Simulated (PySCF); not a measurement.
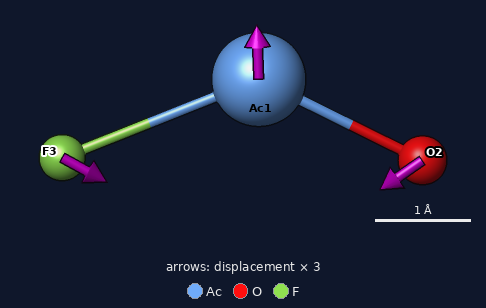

This is a relaxation of AcOF. The starting structure is drawn; purple arrows show the displacements, 3 times their true length. The two geometries are superimposed by the best rigid fit.

A ball-and-stick model, seen face on.

Theory: RKS PBE0, Ac Stuttgart RSC 1997 with ECP60, O def2-SVP, F def2-SVP; non-relativistic Hamiltonian with scalar-relativistic core potentials; density fitting (PySCF 2.14.0).

Input
```
mol = gto.M(atom='''
Ac     0.03980     0.00000    -0.11414
O      1.80270     0.00000     0.67486
F     -1.99330     0.00000     0.79576''',
    basis={'Ac': 'Stuttgart RSC 1997', 'O': 'def2-SVP', 'F': 'def2-SVP'},
    ecp={'Ac': 'Stuttgart RSC 1997'},
    charge=0, spin=0)
mf = dft.RKS(mol, xc='PBE0')
mf.grids.atom_grid = (50, 194)  # f atoms: at least (60, 302), unpruned
mf = mf.density_fit()  # Ac AutoAux, O def2-universal-JKFIT, F def2-universal-JKFIT
mf.conv_tol = 1e-08; mf.max_cycle = 55
mf.kernel(dm0)
# quasi-Newton relaxation in Cartesian coordinates to a largest gradient under 0.00045 Eh/bohr, steps kept in the point group
```

Launched with:
```bash
OMP_NUM_THREADS=2 python run.py
```

### What did the optimiser do to the structure, and how much energy did it gain?

The atom that moves furthest after the best rigid fit is Ac1 (0.20 Å). By element the largest moves are Ac 0.20 Å, O 0.19 Å, F 0.18 Å. Some distances before and after: Ac1–O2 1.931 → 1.966 Å, Ac1–F3 2.227 → 2.200 Å. Bond angles that change, for instance: O2–Ac1–F3 131.8° → 113.3°. The energy falls by 2.96 kcal/mol in 6 geometry steps. Largest force component: 1.1 eV/Å at the start, 0.01 eV/Å at the end. The run took 36 s on 2 threads of Arm Neoverse V1, with other jobs on the host, peak memory 0.66 GiB.
